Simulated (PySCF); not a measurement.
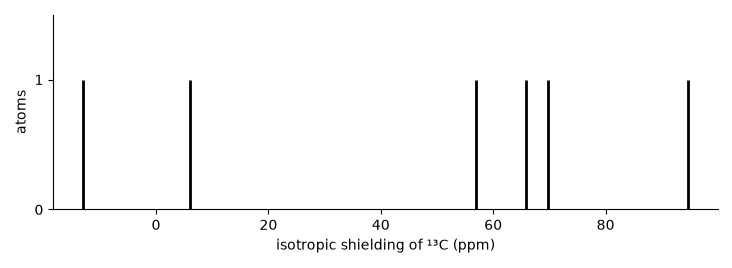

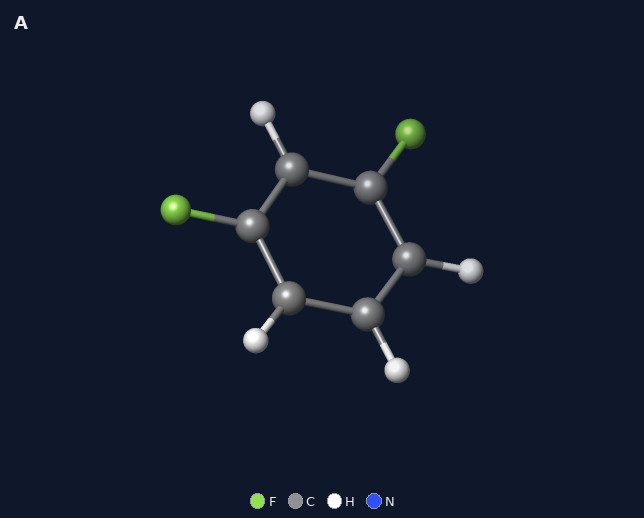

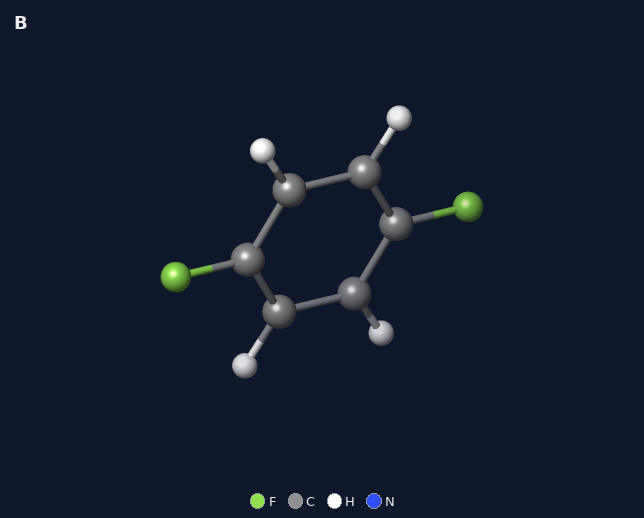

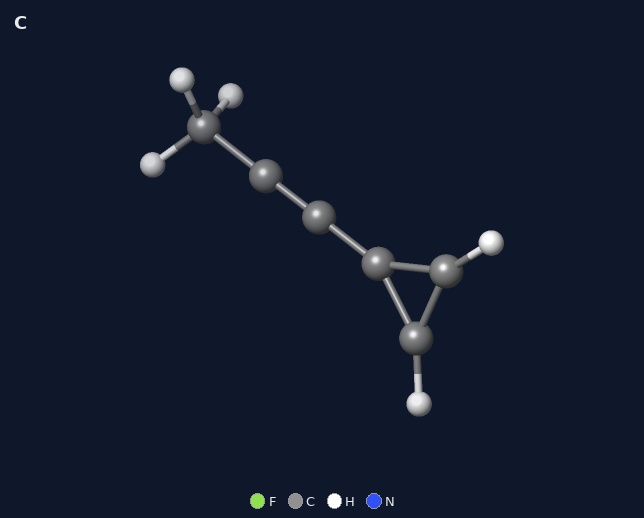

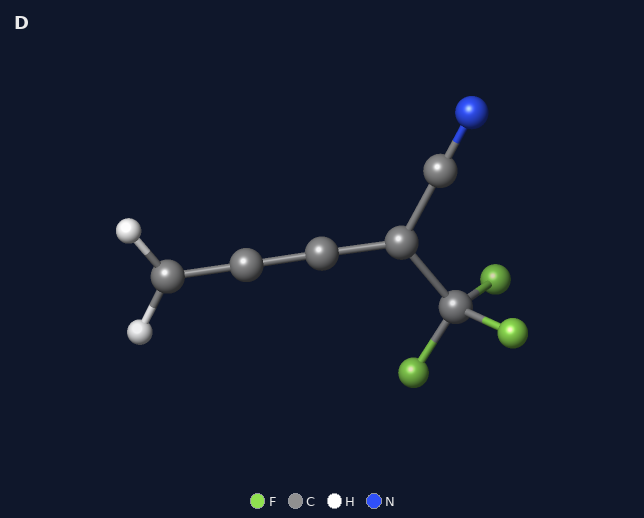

The sticks are computed shieldings of one of the molecules, for one fixed geometry (GFN2-xTB) with near-equal lines merged to their mean. Low shielding means a high chemical shift. Method: GIAO PBE0/pcSseg-1 NMR shielding, non-relativistic, gas phase (PySCF 2.14.0).

Which molecule gives this pattern?

Answer. D, `C=C=C=C(C#N)C(F)(F)F`. Its 6 C atoms give lines at −12.9, 6.1, 57.0, 65.8, 69.8, 94.6 ppm.

Cost: 4 timed runs behind this (PBE0/pcSseg-1 NMR shielding; inputs of 11 to 12 atoms) needed 8.2 to 21 s of wall time each, on one thread (processor not recorded).
